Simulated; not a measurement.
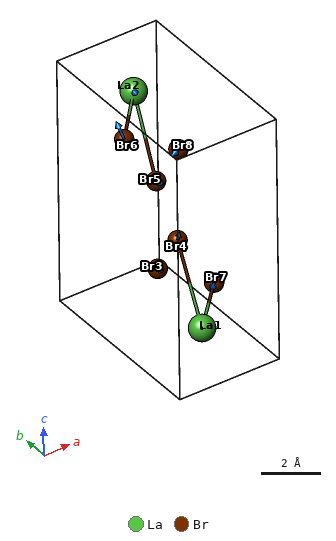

This is a relaxation of crystalline LaBr3 (a generated structure, set up in P1) (coarse preliminary run). The starting structure is drawn; blue arrows show the displacements (the part carried along by the change of the cell is left out), 5 times their true length.

The picture is a ball-and-stick view of the cell of the calculation, seen from a free direction.

Level of theory: DFT PBE, scalar-relativistic, plane waves, PAW. Settings: plane-wave cutoff 420 eV; k-point mesh 4 × 2 × 2; occupations gaussian; smearing width 0.1 eV; no spin polarisation; cell and atoms relaxed; force threshold 0.025 eV/Å; at most 60 steps.

**Atoms of which element are displaced furthest, and by how much?**

Bromine: up to 0.15 Å, against 0.07 Å for lanthanum.

**What did the optimiser do to the structure, and how much energy did it gain?**

The largest move relative to the cell is that of Br6, 0.15 Å along [−1 1 2]. By element the largest moves are Br 0.15 Å, La 0.07 Å. Cell: a 4.349 → 4.246 Å (−2.4 %), b 7.905 → 7.815 Å (−1.1 %), c 9.448 → 9.367 Å (−0.9 %), α 88.8° → 89.3°, β 89.1° → 89.9°, γ 83.4° → 82.9°. Volume −4.4 %. Among the contacts that change: La2–Br6 3.117 → 2.959 Å, La2–Br6 (another image) 3.083 → 2.956 Å, La2–Br8 3.213 → 3.107 Å, La2–Br4 3.205 → 3.106 Å. Bond angles that change, for instance: La2–Br6–La2 89.1° → 91.7°, La1–Br5–La2 106.9° → 109.2°. The space group (tolerance 0.01 Å) goes from P1 (No. 1) to P-1 (No. 2). After 3 accepted moves (4 points after the start) the energy has fallen by 22.9 meV per atom. The largest force component goes from 0.73 to 0.0082 eV/Å. Pressure: −1.59 GPa at the start and 0.00 GPa at the end. The SCF was repeated once at an unchanged geometry on a basis and grid sized afresh for the cell, which shifted the energy by 0.1 meV per atom at most. Cost: 17 s on 4 threads of Arm Neoverse V2, on a shared host, peak memory 0.67 GiB.

Limits of the set-up: layers or molecules are held without a dispersion correction, so their spacing is unreliable.
